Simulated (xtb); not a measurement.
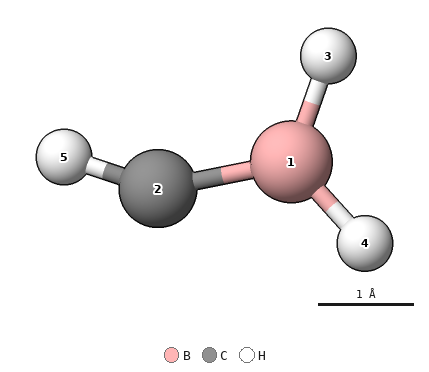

The input geometry (ball-and-stick view, seen at a tilt; atoms are numbered from 1 in the order of the input).

## Energy and gradient calculation, with input and output: CH$_{3}$B

- system: CH$_{3}$B, multiplicity 3
- method: GFN1-xTB (xtb 6.7.1)

The geometry comes from this level: GFN2-xTB.

Input file (struc.xyz)
```
5
start
B     -0.35245000    -0.40140000    -0.07136000
C      0.50754000     0.77955000    -0.14197000
H     -0.30855000    -1.11825000     0.86682000
H     -1.10462000    -0.67274000    -0.93137000
H      1.25808000     1.41285000     0.27788000
```

Run as:
```bash
xtb struc.xyz --json --gfn 1 --grad --uhf 2 --parallel 1 > run.log 2> xtb.err
```

Log
```
* xtb version 6.7.1
   ID    Z sym.   atoms
    1    5 B      1
    2    6 C      2
    3    1 H      3-5

           -------------------------------------------------
          |                Calculation Setup                |
           -------------------------------------------------

          program call               : xtb struc.xyz --json --gfn 1 --grad --uhf 2 --parallel 1
          coordinate file            : struc.xyz
          omp threads                :                     1

           -------------------------------------------------
          |                 G F N 1 - x T B                 |
           -------------------------------------------------

      * Hamiltonian:
        H0-scaling (s, p, d)           1.850000    2.250000    2.000000
        zeta-weighting                 0.000000
      * Dispersion:
        s8                             2.400000
        a1                             0.630000
        a2                             5.000000
        s9                             0.000000
      * Repulsion:
        kExp                           1.500000
        rExp                           1.000000
      * Coulomb:
        alpha                          2.000000
        third order                    atomic
        anisotropic                    false
      * Halogen bond correction:
        rad-scale                      1.300000
        damping                        0.440000

          ...................................................
          :                      SETUP                      :
          :.................................................:
          :  # basis functions                  14          :
          :  # atomic orbitals                  14          :
          :  # shells                           10          :
          :  # electrons                        10          :
          :  # halogen bonds                     0          :
          :  max. iterations                   250          :
          :  Hamiltonian                  GFN1-xTB          :
          :  restarted?                      false          :
          :  GBSA solvation                  false          :
          :  PC potential                    false          :
          :  electronic temp.          300.0000000     K    :
          :  accuracy                    1.0000000          :
          :  -> integral cutoff          0.2500000E+02      :
          :  -> integral neglect         0.1000000E-07      :
          :  -> SCF convergence          0.1000000E-05 Eh   :
          :  -> wf. convergence          0.2000000E-04 e    :
          :  Broyden damping             0.4000000          :
          :  net charge                          0          :
          :  unpaired electrons                  2          :
          ...................................................

 iter      E             dE          RMSdq      gap      omega  full diag
   1     -4.9836959 -0.498370E+01  0.818E+00    3.90       0.0  T
   2     -4.9959294 -0.122335E-01  0.485E+00    4.25       1.0  T
   3     -4.9965599 -0.630570E-03  0.900E-01    3.87       1.0  T
   4     -4.9973213 -0.761380E-03  0.271E-01    4.01       1.0  T
   5     -4.9974131 -0.918096E-04  0.258E-02    4.05       1.7  T
   6     -4.9974140 -0.876753E-06  0.575E-03    4.05       7.8  T
   7     -4.9974141 -0.399871E-07  0.235E-04    4.05     190.7  T
   8     -4.9974141 -0.253451E-10  0.112E-04    4.05     400.9  T
   9     -4.9974141 -0.121583E-10  0.708E-05    4.05     631.4  T

   *** convergence criteria satisfied after 9 iterations ***

         #    Occupation            Energy/Eh            Energy/eV
      -------------------------------------------------------------
         1        2.0000           -0.6000954             -16.3294
         2        2.0000           -0.5663313             -15.4107
         3        2.0000           -0.4885262             -13.2935
         4        2.0000           -0.4710388             -12.8176
         5        1.0000           -0.4076641             -11.0931
         6        1.0000           -0.3595601              -9.7841 (HOMO)
         7                         -0.2107641              -5.7352 (LUMO)
         8                         -0.0967208              -2.6319
         9                         -0.0778095              -2.1173
        10                         -0.0539849              -1.4690
        11                          0.1646142               4.4794
       ...                                ...                  ...
        14                          0.5990510              16.3010
      -------------------------------------------------------------
                  HL-Gap            0.1487960 Eh            4.0489 eV
             Fermi-level           -0.3622245 Eh           -9.8566 eV

 transition dipole moment (au) for excitation:           5           6
     X       Y       Z
  -0.0592   0.0453   0.0374  total (au/Debye):    0.083   0.212
 dE (eV)             :    1.309
 oscillator strength :  0.31552E-03

 SCC (total)                   0 d,  0 h,  0 min,  0.002 sec
 SCC setup                      ...        0 min,  0.000 sec (  2.533%)
 Dispersion                     ...        0 min,  0.000 sec (  1.266%)
 classical contributions        ...        0 min,  0.000 sec (  0.534%)
 integral evaluation            ...        0 min,  0.000 sec ( 17.473%)
 iterations                     ...        0 min,  0.000 sec ( 29.660%)
 molecular gradient             ...        0 min,  0.000 sec ( 27.141%)
 printout                       ...        0 min,  0.000 sec ( 21.115%)

         :::::::::::::::::::::::::::::::::::::::::::::::::::::
         ::                     SUMMARY                     ::
         :::::::::::::::::::::::::::::::::::::::::::::::::::::
         :: total energy              -4.921847072857 Eh    ::
         :: gradient norm              0.021258275999 Eh/a0 ::
         :: HOMO-LUMO gap              4.048944181189 eV    ::
         ::.................................................::
         :: SCC energy                -4.997414052914 Eh    ::
         :: -> electrostatic           0.000747779252 Eh    ::
         :: repulsion energy           0.076250666523 Eh    ::
         :: dispersion energy         -0.000683686466 Eh    ::
         :: halogen bond corr.         0.000000000000 Eh    ::
         :: add. restraining           0.000000000000 Eh    ::
         :: total charge               0.000000000000 e     ::
         :::::::::::::::::::::::::::::::::::::::::::::::::::::

           -------------------------------------------------
          |                Property Printout                |
           -------------------------------------------------

    * Orbital Energies and Occupations

         #    Occupation            Energy/Eh            Energy/eV
      -------------------------------------------------------------
         1        2.0000           -0.6000954             -16.3294
         2        2.0000           -0.5663313             -15.4107
         3        2.0000           -0.4885262             -13.2935
         4        2.0000           -0.4710388             -12.8176
         5        1.0000           -0.4076641             -11.0931
         6        1.0000           -0.3595601              -9.7841 (HOMO)
         7                         -0.2107641              -5.7352 (LUMO)
         8                         -0.0967208              -2.6319
         9                         -0.0778095              -2.1173
        10                         -0.0539849              -1.4690
        11                          0.1646142               4.4794
        12                          0.3006088               8.1800
        13                          0.4449092              12.1066
        14                          0.5990510              16.3010
      -------------------------------------------------------------
                  HL-Gap            0.1487960 Eh            4.0489 eV
             Fermi-level           -0.3622245 Eh           -9.8566 eV

  Mulliken/CM5 charges         n(s)   n(p)   n(d)
     1B     0.14487 -0.14741   0.989  1.866  0.000
     2C    -0.08318 -0.05833   1.254  2.830  0.000
     3H    -0.04572  0.05965   1.046  0.000  0.000
     4H    -0.06472  0.04245   1.065  0.000  0.000
     5H     0.04875  0.10365   0.951  0.000  0.000

Wiberg/Mayer (AO) data.
largest (>0.10) Wiberg bond orders for each atom

 ---------------------------------------------------------------------------
     #   Z sym  total        # sym  WBO       # sym  WBO       # sym  WBO
 ---------------------------------------------------------------------------
     1   5 B    3.312 --     2 C    1.505     4 H    0.927     3 H    0.875
     2   6 C    2.658 --     1 B    1.505     5 H    0.989     3 H    0.106
     3   1 H    0.994 --     1 B    0.875     2 C    0.106
     4   1 H    1.004 --     1 B    0.927
     5   1 H    1.005 --     2 C    0.989
 ---------------------------------------------------------------------------

Topologies differ in total number of bonds
Writing topology from bond orders to xtbtopo.mol

 dipole moment from electron density (au)
     X       Y       Z
   0.2187   0.1142   0.2072  total (Debye):    0.819

           -------------------------------------------------
          | TOTAL ENERGY               -4.921847072857 Eh   |
          | GRADIENT NORM               0.021258275999 Eh/α |
          | HOMO-LUMO GAP               4.048944181189 eV   |
           -------------------------------------------------

------------------------------------------------------------------------
------------------------------------------------------------------------
 total:
 *  cpu-time:     0 d,  0 h,  0 min,  0.005 sec
 * ratio c/w:     1.000 speedup
 SCF:
 *  cpu-time:     0 d,  0 h,  0 min,  0.002 sec
 * ratio c/w:     1.000 speedup
```

Standard error
```
normal termination of xtb
```

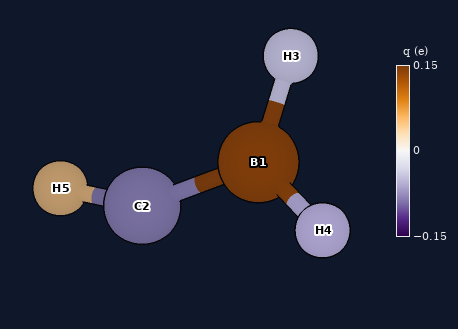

Mulliken charges, as the colour of each atom (ball-and-stick view, seen at a tilt; atoms are numbered from 1 in the order of the input). By element: B +0.14, C −0.08 and H −0.06 to +0.05 e.

Summary

| quantity | value |
| --- | --- |
| outcome | converged |
| electrons treated | 10 |
| total energy | −4.921847 hartree |
| dispersion energy | −0.000684 hartree |
| basis functions | 14 |
| largest force | 0.849 eV/Å |
| dipole moment | 0.82 D |
| hardware | 1 thread of Intel Xeon (Granite Rapids), 176 GiB of memory available, shared host |
| peak memory | 0.068 GiB |
